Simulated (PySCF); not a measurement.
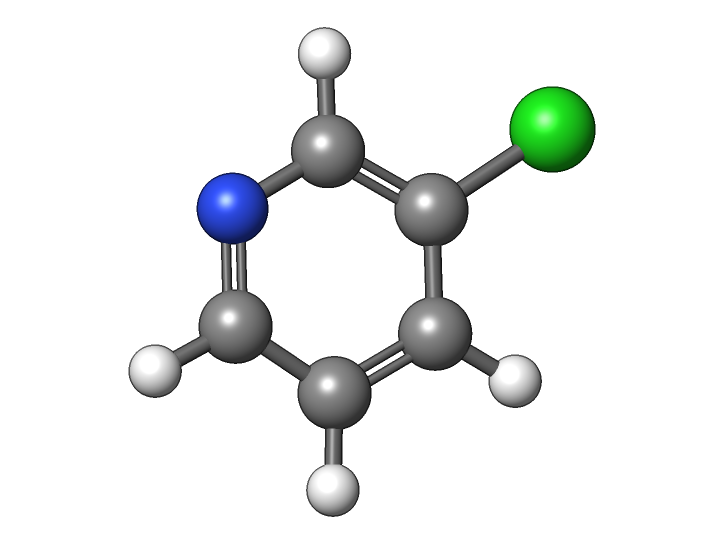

Rendered structure (ball-and-stick style). Colours: chlorine green, carbon grey, nitrogen blue, hydrogen white.

The computed structure is the end point of a PBE0-D3(BJ)/def2-SVP optimisation. No frequency run is at hand to confirm it as a minimum.

Give the formula.

Answer. C5H4ClN, 11 atoms: 5 carbon, 4 hydrogen, 1 chlorine and 1 nitrogen.

Which point group does it belong to?

Answer. Cs.

The PBE0-D3(BJ)/def2-SVP geometry optimisation behind this (11 atoms in its input) needed 22 s (wall time) on one thread (processor not recorded).
